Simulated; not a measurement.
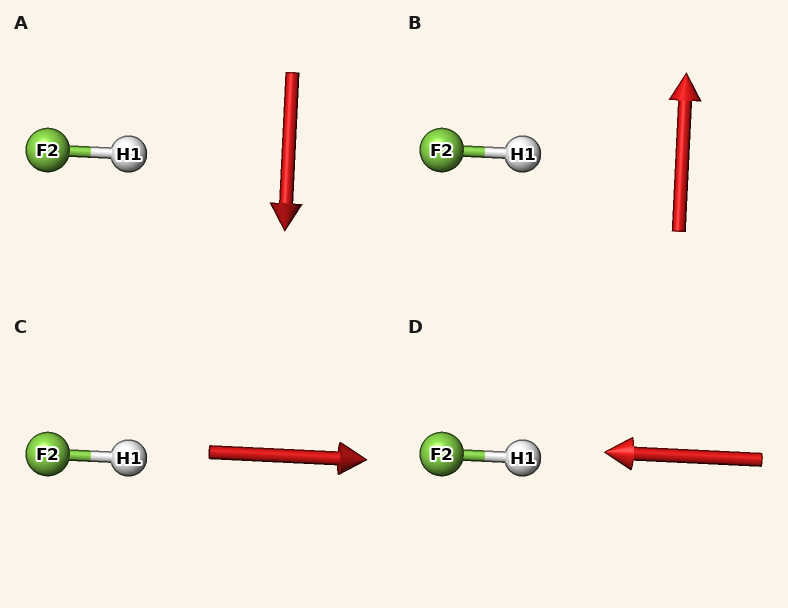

The same molecule four times, each with an arrow. The geometry was computed by an optimisation with PBE0-D4/def2-TZVP. Method: RKS PBE0-D4/def2-TZVP.

**Which arrow points along the dipole moment, from the negative to the positive end?**

C. The dipole moment is 1.93 D; it points from the side of F2 to the side of H1 (the outermost atoms at the two ends).

Cost: the PBE0-D4/def2-TZVP relaxation behind this (2 atoms in its input) took 0.45 s of wall time on 4 threads of Arm Neoverse V1. The host was shared with other jobs. The program was a development build.
